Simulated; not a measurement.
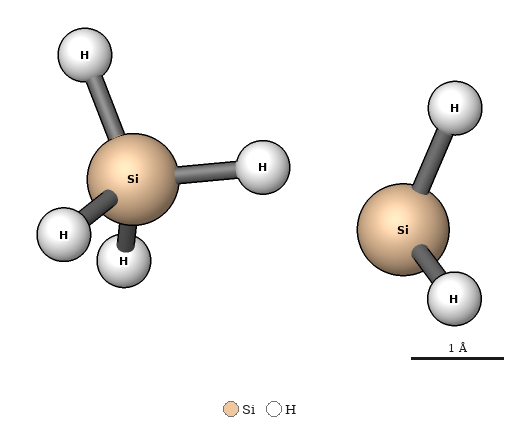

Fig. 1: The starting structure (ball-and-stick view, seen at a tilt). Bond lengths as drawn: H–Si 1.48 to 1.54 Å.

# Run report: Si₂H₆, geometry relaxation (part 1 of 2)

The run: geometry relaxation of Si₂H₆. Method and program: RKS PBE0/def2-SVP.

It belongs to a series of runs on one base structure; here: end point B relaxed.

**The input**
```yaml
crystal:
  periodic: [false, false, false]
  atoms:
    - { symbol: Si, position_ang: [-1.109765, 0.020883, -0.084072] }
    - { symbol: Si, position_ang: [1.49498, -0.004288, 2.129927] }
    - { symbol: H, position_ang: [0.185624, -0.44834, 2.690779] }
    - { symbol: H, position_ang: [2.569865, -0.946743, 2.556136] }
    - { symbol: H, position_ang: [1.799682, 1.383311, 2.581824] }
    - { symbol: H, position_ang: [1.436071, -0.013429, 0.651585] }
    - { symbol: H, position_ang: [-0.410281, 1.098679, -0.925184] }
    - { symbol: H, position_ang: [-0.443976, -1.090072, -0.907095] }
basis:
  gaussian: { orbitals: def2-SVP }
hamiltonian:
  xc: pbe0
relax:
  f_tol: 0.03
  max_steps: 50
```

Launched with:
```bash
dft run input.yaml --threads 1 --pin off --max-ram 2048MiB --backend cpu --events-out ev --progress --plain --runs-dir out
```

**Log**
```
The last accepted step is kept in [file] (removed where the run ends without a failure and the disk answers)
Engine: dft, x86_64-unknown-linux-gnu
Functional definition: PBE0
  parameter a = 0.25
  parameter kappa = 0.804
  parameter beta = 0.06672455060314922
  exchange = (1 - a)*pbe_x(kappa = kappa, mu = beta*pi^2/3) + a*exact_x
  correlation = pbe_c(beta = beta)
680 factors; integrals over basis functions are off by at most 2.6e-4 eV
mean field evaluation 1: about -15837.8501 eV, gradient 8.7e0 eV
mean field evaluation 2: about -15838.1215 eV, gradient 3.3e0 eV
mean field evaluation 4: about -15838.1742 eV, gradient 1.2e-1 eV
mean field evaluation 8: about -15838.1732 eV, gradient 8.7e-4 eV
mean field -15838.17323849 eV, -582.0421310150 hartree, gradient 1.2e-5 eV, S^2 0.000000; 0 other end points of the search recorded, 0 dependent functions left out
the calculation of the forces begins
reference -15838.17326537 eV, -582.0421320031 hartree; 17, 17 occupied and 49, 49 virtual orbitals, 680 factors
relax step   1: F+E_penalty+E_count = -15838.17323849 eV  Δ(F+E_penalty+E_count) = +0.000e0 eV  max|allowed force component| = 5.660e-1 eV/Å  Δτ_max = 0.0000 Å  (21 SCF iters, accepted)
these checks for a lower state are left out or cut short: starts, cluster_reference, orbital_swaps, neighbouring_geometries, increment
680 factors; integrals over basis functions are off by at most 6.6e-4 eV
mean field evaluation 16: about -15838.2711 eV, gradient 1.0e-1 eV
mean field -15838.27122435 eV, -582.0457319290 hartree, gradient 2.0e-5 eV, S^2 0.000000; 0 other end points of the search recorded, 0 dependent functions left out
[... from here on the field's lines of each further geometry are left out, up to the last ...]
relax step   2: F+E_penalty+E_count = -15838.27122435 eV  Δ(F+E_penalty+E_count) = -9.799e-2 eV  max|allowed force component| = 4.763e-1 eV/Å  Δτ_max = 0.1912 Å  (24 SCF iters, accepted)
relax step   3: F+E_penalty+E_count = -15838.42938379 eV  Δ(F+E_penalty+E_count) = -1.582e-1 eV  max|allowed force component| = 5.496e-1 eV/Å  Δτ_max = 0.1953 Å  (24 SCF iters, accepted)
relax step   4: F+E_penalty+E_count = -15838.40157066 eV  Δ(F+E_penalty+E_count) = +2.781e-2 eV  max|allowed force component| = 1.497e0 eV/Å  Δτ_max = 0.1933 Å  (25 SCF iters, rejected (line search))
relax step   5: F+E_penalty+E_count = -15838.50262202 eV  Δ(F+E_penalty+E_count) = -7.324e-2 eV  max|allowed force component| = 1.596e-1 eV/Å  Δτ_max = 0.0942 Å  (21 SCF iters, accepted)
relax step   6: F+E_penalty+E_count = -15838.55939177 eV  Δ(F+E_penalty+E_count) = -5.677e-2 eV  max|allowed force component| = 1.757e-1 eV/Å  Δτ_max = 0.0985 Å  (24 SCF iters, accepted)
relax step   7: F+E_penalty+E_count = -15838.65244185 eV  Δ(F+E_penalty+E_count) = -9.305e-2 eV  max|allowed force component| = 2.727e-1 eV/Å  Δτ_max = 0.1465 Å  (24 SCF iters, accepted)
relax step   8: F+E_penalty+E_count = -15838.67836076 eV  Δ(F+E_penalty+E_count) = -2.592e-2 eV  max|allowed force component| = 1.315e0 eV/Å  Δτ_max = 0.1915 Å  (25 SCF iters, accepted)
relax step   9: F+E_penalty+E_count = -15838.75209270 eV  Δ(F+E_penalty+E_count) = -7.373e-2 eV  max|allowed force component| = 4.708e-1 eV/Å  Δτ_max = 0.0849 Å  (22 SCF iters, accepted)
relax step  10: F+E_penalty+E_count = -15838.93233680 eV  Δ(F+E_penalty+E_count) = -1.802e-1 eV  max|allowed force component| = 8.592e-1 eV/Å  Δτ_max = 0.2000 Å  (25 SCF iters, accepted)
relax step  11: F+E_penalty+E_count = -15839.31681826 eV  Δ(F+E_penalty+E_count) = -3.845e-1 eV  max|allowed force component| = 1.216e0 eV/Å  Δτ_max = 0.1970 Å  (25 SCF iters, accepted)
relax step  12: F+E_penalty+E_count = -15839.80159536 eV  Δ(F+E_penalty+E_count) = -4.848e-1 eV  max|allowed force component| = 1.185e0 eV/Å  Δτ_max = 0.1938 Å  (24 SCF iters, accepted)
relax step  13: F+E_penalty+E_count = -15840.24338601 eV  Δ(F+E_penalty+E_count) = -4.418e-1 eV  max|allowed force component| = 8.426e-1 eV/Å  Δτ_max = 0.1952 Å  (24 SCF iters, accepted)
relax step  14: F+E_penalty+E_count = -15840.45542394 eV  Δ(F+E_penalty+E_count) = -2.120e-1 eV  max|allowed force component| = 4.671e-1 eV/Å  Δτ_max = 0.1998 Å  (20 SCF iters, accepted)
relax step  15: F+E_penalty+E_count = -15840.59325361 eV  Δ(F+E_penalty+E_count) = -1.378e-1 eV  max|allowed force component| = 2.728e-1 eV/Å  Δτ_max = 0.2000 Å  (20 SCF iters, accepted)
relax step  16: F+E_penalty+E_count = -15840.64361013 eV  Δ(F+E_penalty+E_count) = -5.036e-2 eV  max|allowed force component| = 2.435e-2 eV/Å  Δτ_max = 0.1858 Å  (20 SCF iters, accepted)
relax step  17: F+E_penalty+E_count = -15840.64621937 eV  Δ(F+E_penalty+E_count) = -2.609e-3 eV  max|allowed force component| = 3.265e-2 eV/Å  Δτ_max = 0.0522 Å  (19 SCF iters, accepted)
relax step  18: F+E_penalty+E_count = -15840.64952671 eV  Δ(F+E_penalty+E_count) = -3.307e-3 eV  max|allowed force component| = 5.974e-2 eV/Å  Δτ_max = 0.0695 Å  (18 SCF iters, accepted)
relax step  19: F+E_penalty+E_count = -15840.64196803 eV  Δ(F+E_penalty+E_count) = +7.559e-3 eV  max|allowed force component| = 3.522e-1 eV/Å  Δτ_max = 0.1952 Å  (21 SCF iters, rejected (line search))
relax step  20: F+E_penalty+E_count = -15840.65882419 eV  Δ(F+E_penalty+E_count) = -9.297e-3 eV  max|allowed force component| = 4.134e-2 eV/Å  Δτ_max = 0.0976 Å  (19 SCF iters, accepted)
relax step  21: F+E_penalty+E_count = -15840.66584446 eV  Δ(F+E_penalty+E_count) = -7.020e-3 eV  max|allowed force component| = 1.047e-1 eV/Å  Δτ_max = 0.0982 Å  (20 SCF iters, accepted)
relax step  22: F+E_penalty+E_count = -15840.66427819 eV  Δ(F+E_penalty+E_count) = +1.566e-3 eV  max|allowed force component| = 2.502e-1 eV/Å  Δτ_max = 0.1473 Å  (19 SCF iters, rejected (line search))
relax step  23: F+E_penalty+E_count = -15840.67257090 eV  Δ(F+E_penalty+E_count) = -6.726e-3 eV  max|allowed force component| = 2.846e-2 eV/Å  Δτ_max = 0.0736 Å  (19 SCF iters, accepted)
relax step  24: F+E_penalty+E_count = -15840.67662333 eV  Δ(F+E_penalty+E_count) = -4.052e-3 eV  max|allowed force component| = 3.753e-2 eV/Å  Δτ_max = 0.0735 Å  (17 SCF iters, accepted)
relax step  25: F+E_penalty+E_count = -15840.67765075 eV  Δ(F+E_penalty+E_count) = -1.027e-3 eV  max|allowed force component| = 1.128e-1 eV/Å  Δτ_max = 0.1097 Å  (19 SCF iters, accepted)
relax step  26: F+E_penalty+E_count = -15840.67902579 eV  Δ(F+E_penalty+E_count) = -1.375e-3 eV  max|allowed force component| = 4.909e-2 eV/Å  Δτ_max = 0.0241 Å  (20 SCF iters, accepted)
the calculation of the forces begins
reference -15840.67994152 eV, -582.1342506524 hartree; 17, 17 occupied and 49, 49 virtual orbitals, 680 factors
relax step  27: F+E_penalty+E_count = -15840.67991596 eV  Δ(F+E_penalty+E_count) = -8.902e-4 eV  max|allowed force component| = 1.090e-3 eV/Å  Δτ_max = 0.0117 Å  (19 SCF iters, accepted)
```

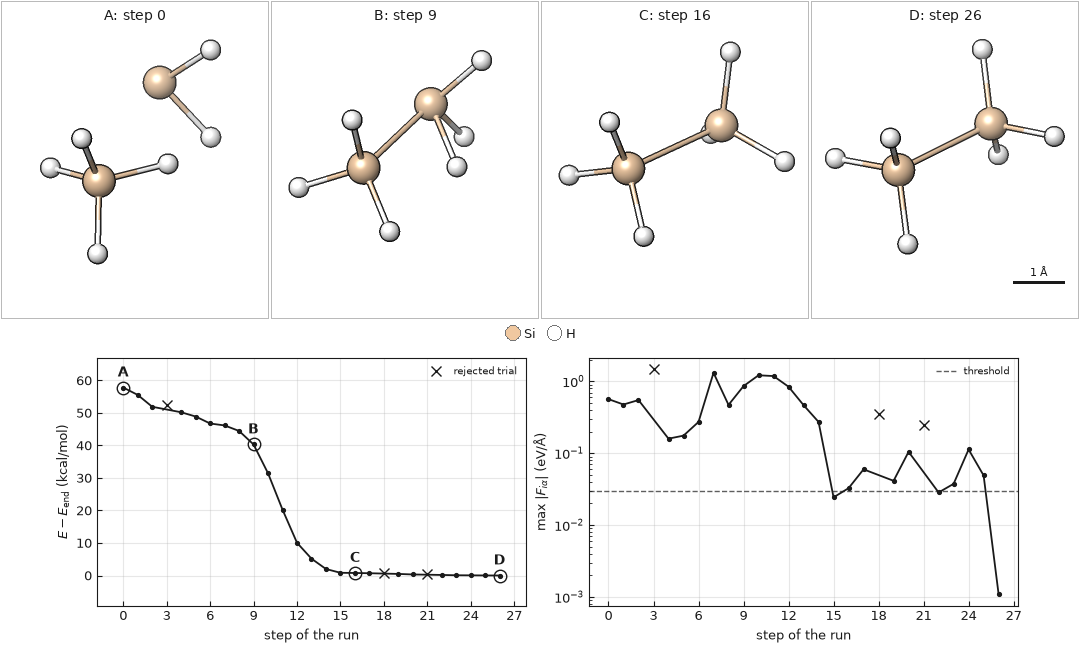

Fig. 2: Frames of the relaxation (ball-and-stick view, seen at a tilt) above the curves, on which the letters mark them (the first geometry is step 0 here and step 1 in the log).

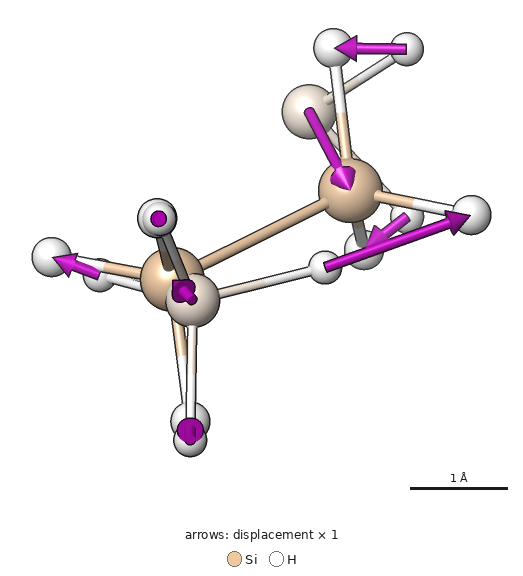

Fig. 3: Start (faint) and end (solid) with the displacements as pink arrows, at true length (ball-and-stick view, seen at a tilt). The two geometries are laid on each other by the best rigid fit. The atom that moves furthest after the best rigid fit is H6 (1.63 Å). By element the largest moves are H 1.63 Å, Si 1.43 Å. Among the contacts that change: Si2–H6 1.480 → 3.188 Å, Si1–H6 2.650 → 1.496 Å, Si1–Si2 3.419 → 2.347 Å, Si1–H7 1.536 → 1.496 Å. New bonds form: Si1–H6 (2.65 → 1.50 Å), Si1–Si2 (3.42 → 2.35 Å). Bonds break: Si2–H6 (1.48 → 3.19 Å). Among the angles that change: H7–Si1–H8 91.0° → 108.7°, H4–Si2–H5 110.7° → 108.7°. Over 26 geometry steps the energy falls by 57.8 kcal/mol. Largest force component: 0.57 eV/Å at the start, 0.0011 eV/Å at the end. The line search rejected the trial steps at points 3, 18, 21 (counted from 0) and went back. (Atoms are counted from 1 in the order of the input.)

```
680 factors; integrals over basis functions are off by at most 9.7e-4 eV
mean field -15840.67991596 eV, -582.1342497132 hartree, gradient 2.2e-5 eV, S^2 0.000000; 1 other end points of the search recorded, 0 dependent functions left out
the calculation of the forces begins
reference -15840.67994152 eV, -582.1342506524 hartree; 17, 17 occupied and 49, 49 virtual orbitals, 680 factors
Total energy: -15840.67994152 eV, -582.1342506524 hartree
Atom 0 at     0.323015    -0.059217    -0.025991 Å, force    -0.000141     0.000491     0.000208 eV/Å
Atom 1 at     1.057504     0.059144     2.199474 Å, force     0.000112    -0.000469    -0.000141 eV/Å
Atom 2 at    -0.105838    -0.043948     3.133609 Å, force     0.000329     0.000578    -0.000487 eV/Å
Atom 3 at     2.007219    -1.059047     2.489733 Å, force    -0.000757    -0.000053     0.000813 eV/Å
Atom 4 at     1.756173     1.358567     2.444325 Å, force     0.000661    -0.000868    -0.000476 eV/Å
Atom 5 at     1.488852     0.018827    -0.959444 Å, force    -0.000556     0.001090     0.000343 eV/Å
Atom 6 at    -0.607144     1.073470    -0.323305 Å, force    -0.000466    -0.000893    -0.000465 eV/Å
Atom 7 at    -0.397583    -1.347795    -0.264500 Å, force     0.000818     0.000124     0.000204 eV/Å
Dipole moment:    -0.000013    -0.000030    -0.000001 e Å
```

**Trajectory as extended XYZ (Å, eV, eV/Å), 27 frames, from step=1 to step=27**
```
8
Properties=species:S:1:pos:R:3:forces:R:3 step=1 energy=-15838.17324
Si   -1.1098    0.0209   -0.0841    0.2279   0.0262  -0.0357
Si    1.4950   -0.0043    2.1299   -0.0023   0.0039   0.5660
H     0.1856   -0.4483    2.6908    0.0390  -0.0048   0.0412
H     2.5699   -0.9467    2.5561    0.0119   0.0019  -0.0398
H     1.7997    1.3833    2.5818   -0.0065  -0.0069  -0.0091
H     1.4361   -0.0134    0.6516   -0.2187   0.0030  -0.5362
H    -0.4103    1.0987   -0.9252   -0.0196  -0.0044   0.0036
H    -0.4440   -1.0901   -0.9071   -0.0317  -0.0190   0.0101
8
Properties=species:S:1:pos:R:3:forces:R:3 step=2 energy=-15838.27122
Si   -0.9624    0.0271    0.0030    0.2933   0.0540   0.0293
Si    1.4337   -0.0046    2.0897   -0.2127  -0.0360   0.4763
H     0.1611   -0.4570    2.7245    0.1521  -0.0083   0.1137
H     2.5399   -0.9415    2.4515   -0.0059   0.0194  -0.1708
H     1.7625    1.3831    2.5243   -0.0179  -0.0072  -0.0825
H     1.2537   -0.0108    0.5944   -0.2188   0.0033  -0.2789
H    -0.3090    1.1130   -0.8618    0.0138  -0.0563  -0.0616
H    -0.3573   -1.1092   -0.8316   -0.0039   0.0312  -0.0256
8
Properties=species:S:1:pos:R:3:forces:R:3 step=3 energy=-15838.42938
Si   -0.8224    0.0521    0.0614    0.2358   0.0811  -0.0399
Si    1.3550   -0.0109    2.0831   -0.2876  -0.0912   0.5496
H     0.1669   -0.4863    2.8587    0.2929   0.0215   0.0302
H     2.5189   -0.9337    2.2986   -0.1057   0.0970  -0.1942
H     1.7155    1.3896    2.4487   -0.0503  -0.0451  -0.0887
H     1.0587   -0.0219    0.5893   -0.1145  -0.0187  -0.3152
H    -0.2027    1.1098   -0.8598    0.0448  -0.0226   0.0166
H    -0.2678   -1.0986   -0.7860   -0.0154  -0.0220   0.0417
8
Properties=species:S:1:pos:R:3:forces:R:3 step=4 energy=-15838.40157 accepted=F
Si   -0.6685    0.0999    0.1024   -1.0985  -0.0019  -0.1482
Si    1.2526   -0.0242    2.1081   -0.0501   0.4010  -0.9840
H     0.2449   -0.5263    3.0085   -0.5258  -0.3447   0.5721
H     2.4576   -0.8880    2.1296    0.1156  -0.1383  -0.1590
H     1.6328    1.3802    2.3793   -0.0703   0.1467  -0.0272
H     0.8736   -0.0499    0.5410    1.4971  -0.1688   0.5012
H    -0.0629    1.1169   -0.8522    0.1848   0.0647   0.0770
H    -0.2079   -1.1085   -0.7229   -0.0528   0.0413   0.1680
8
Properties=species:S:1:pos:R:3:forces:R:3 step=5 energy=-15838.50262
Si   -0.7583    0.0787    0.0832    0.1596   0.0435   0.0567
Si    1.2975   -0.0125    2.0910   -0.1358   0.0103  -0.0735
H     0.1913   -0.5182    2.9344    0.0361  -0.0550   0.1100
H     2.4878   -0.9079    2.2135   -0.0109   0.0185  -0.0977
H     1.6666    1.3925    2.4124   -0.0805   0.0132  -0.0374
H     1.0291   -0.0413    0.5563   -0.0335  -0.0285  -0.0198
H    -0.1330    1.1152   -0.8486    0.0839  -0.0015   0.0022
H    -0.2588   -1.1065   -0.7483   -0.0188  -0.0005   0.0596
8
Properties=species:S:1:pos:R:3:forces:R:3 step=6 energy=-15838.55939
Si   -0.6845    0.1169    0.1360    0.0575   0.0305  -0.0594
Si    1.2422   -0.0162    2.0680   -0.1422   0.0258   0.0782
H     0.2021   -0.5598    2.9770    0.0866  -0.0524   0.0520
H     2.4666   -0.8785    2.1377   -0.0565   0.0531  -0.0783
H     1.5892    1.3998    2.3662   -0.0853  -0.0051  -0.0212
H     1.0142   -0.0700    0.5170    0.1757  -0.0778  -0.1318
H    -0.0452    1.1159   -0.8254    0.0528  -0.0096   0.0510
H    -0.2624   -1.1080   -0.6826   -0.0887   0.0354   0.1095
```

The PBE0/def2-SVP relaxation behind this (8 atoms in its input) took 66 s of wall time on one thread of Intel Xeon Platinum 8259CL (Skylake/Cascade Lake), with a peak memory of 0.14 GiB. The host was shared, and the program was a development build.
